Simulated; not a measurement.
# Molecular dynamics of WHCl3F2 (part 1 of 4)

WHCl3F2, computed with RKS PBE/def2-SVP.

It belongs to a series of runs on one base structure; here: dynamics from the highest image of the converged band. Figures and captions count atoms from 1; the log counts them from 0 in places.

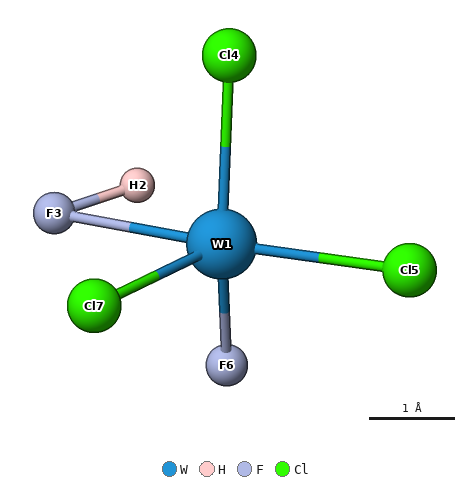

Fig. 1: The input geometry (ball-and-stick view, seen at a tilt; atoms are numbered from 1 in the order of the input). Sticks mark near contacts. Bond lengths as drawn: Cl–W 2.27 to 2.28 Å, F–H 1.12 Å and F–W 1.86 to 2.25 Å.

### The input
```yaml
crystal:
  periodic: [false, false, false]
  atoms:
    - { symbol: W, position_ang: [-0.305474, 0.046641, -0.069649] }
    - { symbol: H, position_ang: [1.088652, 0.057881, 1.197184] }
    - { symbol: F, position_ang: [1.881903, -0.089357, 0.425318] }
    - { symbol: Cl, position_ang: [-0.210901, 2.275741, 0.380838] }
    - { symbol: Cl, position_ang: [-2.582647, 0.008645, 0.017348] }
    - { symbol: F, position_ang: [-0.269365, -1.74235, 0.44167] }
    - { symbol: Cl, position_ang: [0.667332, -0.017198, -2.12311] }
basis:
  gaussian: { orbitals: def2-SVP }
hamiltonian:
  xc: pbe
md:
  timestep: 0.5
  n_steps: 200
  ensemble: nve
  temperature: 300.0
  initial_velocities: maxwell_boltzmann
  seed: 6510
```

Hardware: 4 threads of Arm Neoverse V1, 24 GiB of memory available, shared host.

Run as:
```bash
dft run input.yaml --threads 4 --pin off --max-ram 5120MiB --backend cpu --events-out ev --progress --plain --runs-dir out
```

### Log
```
Engine: dft, aarch64-unknown-linux-gnu
Functional definition: PBE
  parameter kappa = 0.804
  parameter beta = 0.06672455060314922
  exchange = pbe_x(kappa = kappa, mu = beta*pi^2/3)
  correlation = pbe_c(beta = beta)
1246 factors; their error is unknown
mean field evaluation 1: about -44809.2783 eV, gradient 4.4e1 eV
mean field evaluation 2: about -44666.7038 eV, gradient 2.8e2 eV
mean field evaluation 4: about -44811.2617 eV, gradient 2.8e1 eV
mean field evaluation 8: about -44812.7100 eV, gradient 4.9e-1 eV
mean field evaluation 16: about -44812.6246 eV, gradient 1.6e-3 eV
mean field -44812.62457543 eV, -1646.8335780590 hartree, gradient 4.0e-5 eV, S^2 0.000000; 2 other end points of the search recorded, 0 dependent functions left out
the calculation of the forces begins
reference -44812.62464273 eV, -1646.8335805325 hartree; 42, 42 occupied and 77, 77 virtual orbitals, 1246 factors
md step     0: t =     0.00 fs  T =   300.0 K  F+E_penalty+E_count = -44812.62457543 eV  E_kin = 0.193890 eV  conserved = -44812.43068543 eV  (62 SCF iters)
these checks for a lower state are left out or cut short: starts, cluster_reference, orbital_swaps, neighbouring_geometries, increment
1246 factors; their error is unknown
mean field evaluation 32: about -44812.6236 eV, gradient 6.5e-5 eV
mean field -44812.62360703 eV, -1646.8335424712 hartree, gradient 1.2e-5 eV, S^2 0.000000; 0 other end points of the search recorded, 0 dependent functions left out
the calculation of the forces begins
reference -44812.62367438 eV, -1646.8335449461 hartree; 42, 42 occupied and 77, 77 virtual orbitals, 1246 factors
md step     1: t =     0.50 fs  T =   298.6 K  F+E_penalty+E_count = -44812.62360703 eV  E_kin = 0.192954 eV  conserved = -44812.43065304 eV  (36 SCF iters)
[... from here on the SCF iterations and repeated set-up lines of each step are left out, up to the last step ...]
md step     2: t =     1.00 fs  T =   294.6 K  F+E_penalty+E_count = -44812.62099142 eV  E_kin = 0.190373 eV  conserved = -44812.43061831 eV  (36 SCF iters)
md step     3: t =     1.50 fs  T =   288.7 K  F+E_penalty+E_count = -44812.61719458 eV  E_kin = 0.186609 eV  conserved = -44812.43058522 eV  (36 SCF iters)
md step     4: t =     2.00 fs  T =   281.8 K  F+E_penalty+E_count = -44812.61268563 eV  E_kin = 0.182131 eV  conserved = -44812.43055498 eV  (36 SCF iters)
md step     5: t =     2.50 fs  T =   274.4 K  F+E_penalty+E_count = -44812.60789870 eV  E_kin = 0.177369 eV  conserved = -44812.43052971 eV  (36 SCF iters)
md step     6: t =     3.00 fs  T =   267.2 K  F+E_penalty+E_count = -44812.60320268 eV  E_kin = 0.172692 eV  conserved = -44812.43051026 eV  (36 SCF iters)
md step     7: t =     3.50 fs  T =   260.5 K  F+E_penalty+E_count = -44812.59888437 eV  E_kin = 0.168388 eV  conserved = -44812.43049638 eV  (36 SCF iters)
md step     8: t =     4.00 fs  T =   254.8 K  F+E_penalty+E_count = -44812.59514204 eV  E_kin = 0.164653 eV  conserved = -44812.43048949 eV  (36 SCF iters)
md step     9: t =     4.50 fs  T =   250.0 K  F+E_penalty+E_count = -44812.59207843 eV  E_kin = 0.161590 eV  conserved = -44812.43048878 eV  (36 SCF iters)
md step    10: t =     5.00 fs  T =   246.3 K  F+E_penalty+E_count = -44812.58970546 eV  E_kin = 0.159212 eV  conserved = -44812.43049381 eV  (36 SCF iters)
md step    11: t =     5.50 fs  T =   243.6 K  F+E_penalty+E_count = -44812.58795007 eV  E_kin = 0.157447 eV  conserved = -44812.43050331 eV  (36 SCF iters)
md step    12: t =     6.00 fs  T =   241.6 K  F+E_penalty+E_count = -44812.58666732 eV  E_kin = 0.156151 eV  conserved = -44812.43051658 eV  (37 SCF iters)
md step    13: t =     6.50 fs  T =   240.0 K  F+E_penalty+E_count = -44812.58565549 eV  E_kin = 0.155123 eV  conserved = -44812.43053237 eV  (37 SCF iters)
md step    14: t =     7.00 fs  T =   238.5 K  F+E_penalty+E_count = -44812.58467706 eV  E_kin = 0.154128 eV  conserved = -44812.43054917 eV  (37 SCF iters)
md step    15: t =     7.50 fs  T =   236.6 K  F+E_penalty+E_count = -44812.58348361 eV  E_kin = 0.152918 eV  conserved = -44812.43056515 eV  (37 SCF iters)
md step    16: t =     8.00 fs  T =   234.0 K  F+E_penalty+E_count = -44812.58184423 eV  E_kin = 0.151266 eV  conserved = -44812.43057838 eV  (37 SCF iters)
md step    17: t =     8.50 fs  T =   230.5 K  F+E_penalty+E_count = -44812.57957632 eV  E_kin = 0.148989 eV  conserved = -44812.43058724 eV  (37 SCF iters)
md step    18: t =     9.00 fs  T =   225.9 K  F+E_penalty+E_count = -44812.57657468 eV  E_kin = 0.145985 eV  conserved = -44812.43058945 eV  (37 SCF iters)
md step    19: t =     9.50 fs  T =   220.1 K  F+E_penalty+E_count = -44812.57283993 eV  E_kin = 0.142256 eV  conserved = -44812.43058389 eV  (37 SCF iters)
md step    20: t =    10.00 fs  T =   213.4 K  F+E_penalty+E_count = -44812.56849694 eV  E_kin = 0.137927 eV  conserved = -44812.43057004 eV  (37 SCF iters)
md step    21: t =    10.50 fs  T =   206.2 K  F+E_penalty+E_count = -44812.56380186 eV  E_kin = 0.133254 eV  conserved = -44812.43054834 eV  (37 SCF iters)
md step    22: t =    11.00 fs  T =   199.0 K  F+E_penalty+E_count = -44812.55913228 eV  E_kin = 0.128612 eV  conserved = -44812.43052053 eV  (36 SCF iters)
md step    23: t =    11.50 fs  T =   192.6 K  F+E_penalty+E_count = -44812.55495736 eV  E_kin = 0.124468 eV  conserved = -44812.43048953 eV  (36 SCF iters)
md step    24: t =    12.00 fs  T =   187.7 K  F+E_penalty+E_count = -44812.55178901 eV  E_kin = 0.121329 eV  conserved = -44812.43045963 eV  (37 SCF iters)
md step    25: t =    12.50 fs  T =   185.2 K  F+E_penalty+E_count = -44812.55011676 eV  E_kin = 0.119682 eV  conserved = -44812.43043519 eV  (36 SCF iters)
md step    26: t =    13.00 fs  T =   185.5 K  F+E_penalty+E_count = -44812.55033822 eV  E_kin = 0.119918 eV  conserved = -44812.43042027 eV  (36 SCF iters)
md step    27: t =    13.50 fs  T =   189.2 K  F+E_penalty+E_count = -44812.55269646 eV  E_kin = 0.122279 eV  conserved = -44812.43041762 eV  (36 SCF iters)
md step    28: t =    14.00 fs  T =   196.2 K  F+E_penalty+E_count = -44812.55723850 eV  E_kin = 0.126811 eV  conserved = -44812.43042788 eV  (37 SCF iters)
md step    29: t =    14.50 fs  T =   206.3 K  F+E_penalty+E_count = -44812.56380642 eV  E_kin = 0.133357 eV  conserved = -44812.43044941 eV  (37 SCF iters)
md step    30: t =    15.00 fs  T =   219.1 K  F+E_penalty+E_count = -44812.57206438 eV  E_kin = 0.141586 eV  conserved = -44812.43047848 eV  (37 SCF iters)
md step    31: t =    15.50 fs  T =   233.7 K  F+E_penalty+E_count = -44812.58155805 eV  E_kin = 0.151048 eV  conserved = -44812.43051008 eV  (36 SCF iters)
md step    32: t =    16.00 fs  T =   249.5 K  F+E_penalty+E_count = -44812.59179387 eV  E_kin = 0.161255 eV  conserved = -44812.43053877 eV  (36 SCF iters)
md step    33: t =    16.50 fs  T =   265.8 K  F+E_penalty+E_count = -44812.60232325 eV  E_kin = 0.171763 eV  conserved = -44812.43056011 eV  (51 SCF iters)
md step    34: t =    17.00 fs  T =   282.0 K  F+E_penalty+E_count = -44812.61281412 eV  E_kin = 0.182243 eV  conserved = -44812.43057114 eV  (37 SCF iters)
md step    35: t =    17.50 fs  T =   297.9 K  F+E_penalty+E_count = -44812.62309881 eV  E_kin = 0.192528 eV  conserved = -44812.43057067 eV  (37 SCF iters)
md step    36: t =    18.00 fs  T =   313.5 K  F+E_penalty+E_count = -44812.63319302 eV  E_kin = 0.202633 eV  conserved = -44812.43055984 eV  (36 SCF iters)
md step    37: t =    18.50 fs  T =   329.2 K  F+E_penalty+E_count = -44812.64328355 eV  E_kin = 0.212743 eV  conserved = -44812.43054021 eV  (36 SCF iters)
md step    38: t =    19.00 fs  T =   345.3 K  F+E_penalty+E_count = -44812.65369607 eV  E_kin = 0.223181 eV  conserved = -44812.43051544 eV  (36 SCF iters)
md step    39: t =    19.50 fs  T =   362.6 K  F+E_penalty+E_count = -44812.66484256 eV  E_kin = 0.234354 eV  conserved = -44812.43048863 eV  (37 SCF iters)
md step    40: t =    20.00 fs  T =   381.7 K  F+E_penalty+E_count = -44812.67716610 eV  E_kin = 0.246702 eV  conserved = -44812.43046442 eV  (36 SCF iters)
md step    41: t =    20.50 fs  T =   403.3 K  F+E_penalty+E_count = -44812.69108009 eV  E_kin = 0.260635 eV  conserved = -44812.43044557 eV  (36 SCF iters)
md step    42: t =    21.00 fs  T =   427.8 K  F+E_penalty+E_count = -44812.70691781 eV  E_kin = 0.276483 eV  conserved = -44812.43043460 eV  (36 SCF iters)
md step    43: t =    21.50 fs  T =   455.6 K  F+E_penalty+E_count = -44812.72488974 eV  E_kin = 0.294456 eV  conserved = -44812.43043355 eV  (36 SCF iters)
md step    44: t =    22.00 fs  T =   486.8 K  F+E_penalty+E_count = -44812.74505263 eV  E_kin = 0.314609 eV  conserved = -44812.43044329 eV  (35 SCF iters)
md step    45: t =    22.50 fs  T =   521.2 K  F+E_penalty+E_count = -44812.76729365 eV  E_kin = 0.336830 eV  conserved = -44812.43046384 eV  (36 SCF iters)
md step    46: t =    23.00 fs  T =   558.3 K  F+E_penalty+E_count = -44812.79132966 eV  E_kin = 0.360836 eV  conserved = -44812.43049399 eV  (37 SCF iters)
md step    47: t =    23.50 fs  T =   597.5 K  F+E_penalty+E_count = -44812.81672442 eV  E_kin = 0.386193 eV  conserved = -44812.43053171 eV  (37 SCF iters)
md step    48: t =    24.00 fs  T =   638.0 K  F+E_penalty+E_count = -44812.84292258 eV  E_kin = 0.412349 eV  conserved = -44812.43057359 eV  (37 SCF iters)
md step    49: t =    24.50 fs  T =   678.8 K  F+E_penalty+E_count = -44812.86930159 eV  E_kin = 0.438686 eV  conserved = -44812.43061525 eV  (37 SCF iters)
md step    50: t =    25.00 fs  T =   718.8 K  F+E_penalty+E_count = -44812.89523808 eV  E_kin = 0.464586 eV  conserved = -44812.43065225 eV  (37 SCF iters)
md step    51: t =    25.50 fs  T =   757.4 K  F+E_penalty+E_count = -44812.92018016 eV  E_kin = 0.489500 eV  conserved = -44812.43067985 eV  (38 SCF iters)
md step    52: t =    26.00 fs  T =   793.8 K  F+E_penalty+E_count = -44812.94371793 eV  E_kin = 0.513023 eV  conserved = -44812.43069458 eV  (37 SCF iters)
md step    53: t =    26.50 fs  T =   827.7 K  F+E_penalty+E_count = -44812.96563614 eV  E_kin = 0.534941 eV  conserved = -44812.43069500 eV  (37 SCF iters)
md step    54: t =    27.00 fs  T =   859.1 K  F+E_penalty+E_count = -44812.98593601 eV  E_kin = 0.555254 eV  conserved = -44812.43068229 eV  (37 SCF iters)
md step    55: t =    27.50 fs  T =   888.4 K  F+E_penalty+E_count = -44813.00481703 eV  E_kin = 0.574157 eV  conserved = -44812.43066041 eV  (37 SCF iters)
md step    56: t =    28.00 fs  T =   916.0 K  F+E_penalty+E_count = -44813.02261822 eV  E_kin = 0.591983 eV  conserved = -44812.43063551 eV  (37 SCF iters)
md step    57: t =    28.50 fs  T =   942.5 K  F+E_penalty+E_count = -44813.03972837 eV  E_kin = 0.609114 eV  conserved = -44812.43061431 eV  (37 SCF iters)
md step    58: t =    29.00 fs  T =   968.4 K  F+E_penalty+E_count = -44813.05648594 eV  E_kin = 0.625884 eV  conserved = -44812.43060223 eV  (37 SCF iters)
md step    59: t =    29.50 fs  T =   994.1 K  F+E_penalty+E_count = -44813.07309471 eV  E_kin = 0.642492 eV  conserved = -44812.43060261 eV  (37 SCF iters)
md step    60: t =    30.00 fs  T =  1019.6 K  F+E_penalty+E_count = -44813.08957530 eV  E_kin = 0.658960 eV  conserved = -44812.43061573 eV  (36 SCF iters)
md step    61: t =    30.50 fs  T =  1044.6 K  F+E_penalty+E_count = -44813.10576476 eV  E_kin = 0.675127 eV  conserved = -44812.43063804 eV  (35 SCF iters)
md step    62: t =    31.00 fs  T =  1068.7 K  F+E_penalty+E_count = -44813.12136418 eV  E_kin = 0.690699 eV  conserved = -44812.43066480 eV  (36 SCF iters)
md step    63: t =    31.50 fs  T =  1091.3 K  F+E_penalty+E_count = -44813.13601233 eV  E_kin = 0.705322 eV  conserved = -44812.43069007 eV  (36 SCF iters)
md step    64: t =    32.00 fs  T =  1112.0 K  F+E_penalty+E_count = -44813.14936916 eV  E_kin = 0.718660 eV  conserved = -44812.43070955 eV  (36 SCF iters)
md step    65: t =    32.50 fs  T =  1130.2 K  F+E_penalty+E_count = -44813.16118263 eV  E_kin = 0.730462 eV  conserved = -44812.43072069 eV  (36 SCF iters)
md step    66: t =    33.00 fs  T =  1145.9 K  F+E_penalty+E_count = -44813.17132887 eV  E_kin = 0.740606 eV  conserved = -44812.43072310 eV  (36 SCF iters)
md step    67: t =    33.50 fs  T =  1159.1 K  F+E_penalty+E_count = -44813.17982089 eV  E_kin = 0.749103 eV  conserved = -44812.43071798 eV  (36 SCF iters)
md step    68: t =    34.00 fs  T =  1169.9 K  F+E_penalty+E_count = -44813.18679075 eV  E_kin = 0.756083 eV  conserved = -44812.43070761 eV  (36 SCF iters)
md step    69: t =    34.50 fs  T =  1178.6 K  F+E_penalty+E_count = -44813.19245388 eV  E_kin = 0.761759 eV  conserved = -44812.43069502 eV  (37 SCF iters)
md step    70: t =    35.00 fs  T =  1185.8 K  F+E_penalty+E_count = -44813.19706404 eV  E_kin = 0.766381 eV  conserved = -44812.43068311 eV  (37 SCF iters)
md step    71: t =    35.50 fs  T =  1191.7 K  F+E_penalty+E_count = -44813.20086867 eV  E_kin = 0.770194 eV  conserved = -44812.43067459 eV  (36 SCF iters)
md step    72: t =    36.00 fs  T =  1196.7 K  F+E_penalty+E_count = -44813.20406867 eV  E_kin = 0.773397 eV  conserved = -44812.43067131 eV  (36 SCF iters)
md step    73: t =    36.50 fs  T =  1200.9 K  F+E_penalty+E_count = -44813.20678813 eV  E_kin = 0.776114 eV  conserved = -44812.43067432 eV  (36 SCF iters)
md step    74: t =    37.00 fs  T =  1204.3 K  F+E_penalty+E_count = -44813.20905533 eV  E_kin = 0.778371 eV  conserved = -44812.43068446 eV  (36 SCF iters)
md step    75: t =    37.50 fs  T =  1207.0 K  F+E_penalty+E_count = -44813.21079239 eV  E_kin = 0.780091 eV  conserved = -44812.43070162 eV  (36 SCF iters)
md step    76: t =    38.00 fs  T =  1208.6 K  F+E_penalty+E_count = -44813.21181462 eV  E_kin = 0.781089 eV  conserved = -44812.43072540 eV  (36 SCF iters)
md step    77: t =    38.50 fs  T =  1208.5 K  F+E_penalty+E_count = -44813.21183546 eV  E_kin = 0.781081 eV  conserved = -44812.43075479 eV  (34 SCF iters)
md step    78: t =    39.00 fs  T =  1206.4 K  F+E_penalty+E_count = -44813.21047983 eV  E_kin = 0.779690 eV  conserved = -44812.43078958 eV  (35 SCF iters)
md step    79: t =    39.50 fs  T =  1201.4 K  F+E_penalty+E_count = -44813.20730062 eV  E_kin = 0.776473 eV  conserved = -44812.43082773 eV  (34 SCF iters)
md step    80: t =    40.00 fs  T =  1192.9 K  F+E_penalty+E_count = -44813.20180769 eV  E_kin = 0.770941 eV  conserved = -44812.43086647 eV  (35 SCF iters)
md step    81: t =    40.50 fs  T =  1180.0 K  F+E_penalty+E_count = -44813.19350675 eV  E_kin = 0.762604 eV  conserved = -44812.43090311 eV  (34 SCF iters)
md step    82: t =    41.00 fs  T =  1162.0 K  F+E_penalty+E_count = -44813.18194509 eV  E_kin = 0.751011 eV  conserved = -44812.43093420 eV  (35 SCF iters)
md step    83: t =    41.50 fs  T =  1138.5 K  F+E_penalty+E_count = -44813.16676486 eV  E_kin = 0.735809 eV  conserved = -44812.43095629 eV  (35 SCF iters)
md step    84: t =    42.00 fs  T =  1109.1 K  F+E_penalty+E_count = -44813.14775823 eV  E_kin = 0.716793 eV  conserved = -44812.43096553 eV  (35 SCF iters)
md step    85: t =    42.50 fs  T =  1073.7 K  F+E_penalty+E_count = -44813.12492342 eV  E_kin = 0.693965 eV  conserved = -44812.43095885 eV  (35 SCF iters)
md step    86: t =    43.00 fs  T =  1032.9 K  F+E_penalty+E_count = -44813.09851256 eV  E_kin = 0.667579 eV  conserved = -44812.43093376 eV  (35 SCF iters)
md step    87: t =    43.50 fs  T =   987.4 K  F+E_penalty+E_count = -44813.06906525 eV  E_kin = 0.638176 eV  conserved = -44812.43088935 eV  (35 SCF iters)
md step    88: t =    44.00 fs  T =   938.6 K  F+E_penalty+E_count = -44813.03741633 eV  E_kin = 0.606589 eV  conserved = -44812.43082743 eV  (35 SCF iters)
md step    89: t =    44.50 fs  T =   888.0 K  F+E_penalty+E_count = -44813.00466637 eV  E_kin = 0.573914 eV  conserved = -44812.43075197 eV  (35 SCF iters)
md step    90: t =    45.00 fs  T =   837.8 K  F+E_penalty+E_count = -44812.97211392 eV  E_kin = 0.541444 eV  conserved = -44812.43066951 eV  (35 SCF iters)
md step    91: t =    45.50 fs  T =   790.0 K  F+E_penalty+E_count = -44812.94115215 eV  E_kin = 0.510564 eV  conserved = -44812.43058799 eV  (35 SCF iters)
md step    92: t =    46.00 fs  T =   746.8 K  F+E_penalty+E_count = -44812.91314605 eV  E_kin = 0.482631 eV  conserved = -44812.43051496 eV  (34 SCF iters)
md step    93: t =    46.50 fs  T =   710.0 K  F+E_penalty+E_count = -44812.88931318 eV  E_kin = 0.458857 eV  conserved = -44812.43045660 eV  (35 SCF iters)
md step    94: t =    47.00 fs  T =   681.1 K  F+E_penalty+E_count = -44812.87062960 eV  E_kin = 0.440213 eV  conserved = -44812.43041618 eV  (34 SCF iters)
md step    95: t =    47.50 fs  T =   661.3 K  F+E_penalty+E_count = -44812.85777965 eV  E_kin = 0.427386 eV  conserved = -44812.43039390 eV  (35 SCF iters)
md step    96: t =    48.00 fs  T =   651.0 K  F+E_penalty+E_count = -44812.85115434 eV  E_kin = 0.420767 eV  conserved = -44812.43038708 eV  (35 SCF iters)
md step    97: t =    48.50 fs  T =   650.6 K  F+E_penalty+E_count = -44812.85089139 eV  E_kin = 0.420500 eV  conserved = -44812.43039166 eV  (35 SCF iters)
md step    98: t =    49.00 fs  T =   660.0 K  F+E_penalty+E_count = -44812.85693866 eV  E_kin = 0.426535 eV  conserved = -44812.43040321 eV  (34 SCF iters)
md step    99: t =    49.50 fs  T =   678.8 K  F+E_penalty+E_count = -44812.86912152 eV  E_kin = 0.438703 eV  conserved = -44812.43041871 eV  (35 SCF iters)
md step   100: t =    50.00 fs  T =   706.7 K  F+E_penalty+E_count = -44812.88719486 eV  E_kin = 0.456759 eV  conserved = -44812.43043630 eV  (34 SCF iters)
md step   101: t =    50.50 fs  T =   743.3 K  F+E_penalty+E_count = -44812.91087348 eV  E_kin = 0.480418 eV  conserved = -44812.43045533 eV  (34 SCF iters)
md step   102: t =    51.00 fs  T =   788.1 K  F+E_penalty+E_count = -44812.93984021 eV  E_kin = 0.509364 eV  conserved = -44812.43047660 eV  (36 SCF iters)
md step   103: t =    51.50 fs  T =   840.5 K  F+E_penalty+E_count = -44812.97373630 eV  E_kin = 0.543235 eV  conserved = -44812.43050123 eV  (36 SCF iters)
md step   104: t =    52.00 fs  T =   899.9 K  F+E_penalty+E_count = -44813.01214500 eV  E_kin = 0.581615 eV  conserved = -44812.43053021 eV  (36 SCF iters)
md step   105: t =    52.50 fs  T =   965.5 K  F+E_penalty+E_count = -44813.05457542 eV  E_kin = 0.624011 eV  conserved = -44812.43056410 eV  (36 SCF iters)
md step   106: t =    53.00 fs  T =  1036.4 K  F+E_penalty+E_count = -44813.10045206 eV  E_kin = 0.669849 eV  conserved = -44812.43060297 eV  (33 SCF iters)
md step   107: t =    53.50 fs  T =  1111.7 K  F+E_penalty+E_count = -44813.14911231 eV  E_kin = 0.718465 eV  conserved = -44812.43064684 eV  (34 SCF iters)
```

The PBE/def2-SVP dynamics run behind this (7 atoms in its input) took 6.5 min of wall time on 4 threads of Arm Neoverse V1. The machine was shared with other jobs. The program was a development build.
